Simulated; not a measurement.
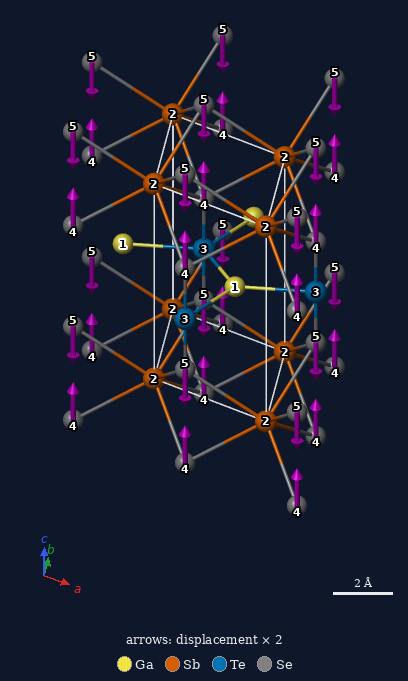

This is a relaxation of solid GaSbTeSe₂ (a generated structure, set up in P-6m2) (coarse preliminary run). The starting structure is drawn; purple arrows show the displacements (the part carried along by the change of the cell is left out), magnified 2 times.

The picture is a ball-and-stick view of the cell of the calculation, seen from a free direction.

Computed with an electronic-structure code, DFT PBE, scalar-relativistic, plane waves, PAW. Set-up: plane-wave cutoff 420 eV; k-point mesh 6 × 6 × 2; occupations gaussian; smearing width 0.1 eV; no spin polarisation; cell and atoms relaxed; force threshold 0.04 eV/Å; at most 70 steps.

Q: Which element moves most?

A: Selenium: up to 0.74 Å, against 0.00 Å for gallium.

Q: What did the optimiser do to the structure, and how much energy did it gain?

A: The largest moves relative to the cell, 0.74 Å, are those of Se4 and Se5. Se4 goes along +c. Ga and Sb and Te stay in place. The drawn cell changes as follows: a = b 4.805 → 4.526 Å (−5.8 %), c 7.623 → 9.550 Å (+25.3 %); the volume changes by +11.1 %. Among the contacts that change: Te3–Se4 1.981 → 3.222 Å, Se4–Se5 3.661 → 3.106 Å, Sb2–Se4 3.324 → 3.039 Å, Ga1–Te3 2.774 → 2.613 Å. Bonds break: Te3–Se4 (1.98 → 3.22 Å), Te3–Se5 (1.98 → 3.22 Å). The space group stays P-6m2 (No. 187). Over 11 accepted moves (14 points after the start) the energy falls by 2082 meV per atom. Largest force component: 20 eV/Å at the start, 0.00058 eV/Å at the end. The pressure goes from 28.24 to 0.17 GPa. The line search rejected the trial step at point 10 of the run. The SCF was repeated twice at an unchanged geometry on a basis and grid sized afresh for the cell, which shifted the energy by 11.3 meV per atom at most. Cost: 95 s on 1 thread of Intel(R) Xeon(R) 6975P-C (Granite Rapids) (shared host), peak memory 0.49 GiB.

Limits of the set-up: the k-point mesh is coarse for a cell with partly filled bands.
